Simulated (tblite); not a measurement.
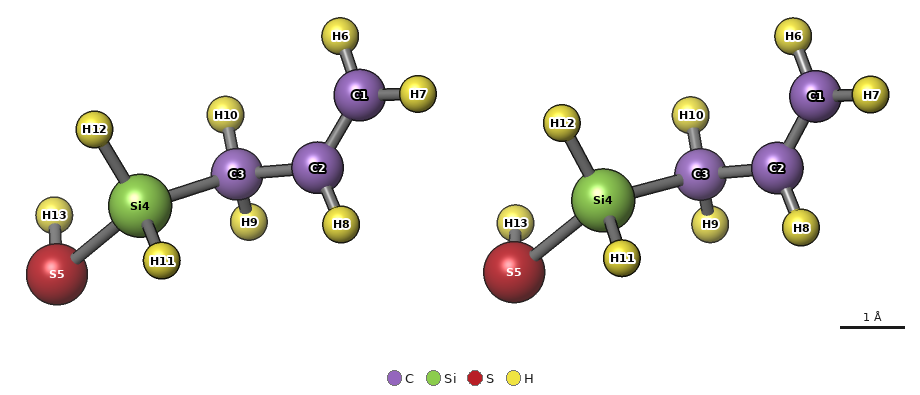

Two geometries of C$_{3}$H$_{8}$SSi, drawn at one scale. One is the start of a relaxation, the other its converged end. Style: ball-and-stick. Shown from a free direction.

Method: GFN2-xTB geometry optimisation, dihedral held, gas phase in tblite 0.8.0. 

**Which geometry has the lower energy?**

The right one is the relaxed one. The atom that moves furthest after the best rigid fit is H6 (0.19 Å). Largest moves by element: H 0.19 Å, S 0.17 Å, C 0.11 Å, Si 0.10 Å. Among the contacts that change: C3–Si4 1.869 → 1.909 Å, C2–C3 1.525 → 1.489 Å, Si4–H12 1.482 → 1.460 Å, Si4–H11 1.476 → 1.455 Å. Among the angles between lasting bonds that change: S5–Si4–H11 108.8° → 102.2°, C2–C3–Si4 115.0° → 110.7°, C3–C2–H8 117.7° → 115.3°. The energy falls by 9.88 kJ/mol in 70 geometry steps.
